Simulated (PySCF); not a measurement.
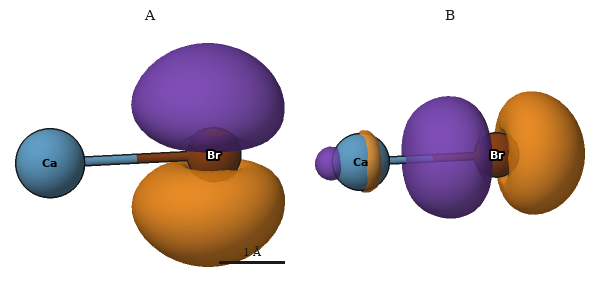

Figure 1: CaBr (doublet). Two frontier β-spin orbitals, each drawn at the value that holds 80 % of its norm (orange and purple are the two phases), in no order; of a degenerate pair one member is drawn.

Computed with PBE0/def2-TZVPP, non-relativistic Hamiltonian with scalar-relativistic core potentials where named, at a bond length of 2.598 Å (PySCF).

Question: Label each orbital by symmetry, say whether it is occupied, and order them by energy.

Answer: Orbital B: σ, occupied in this spin, −8.19 eV; mainly on Br (90 %).
Orbital A: π, occupied in this spin, −7.57 eV; mainly on Br (95 %).
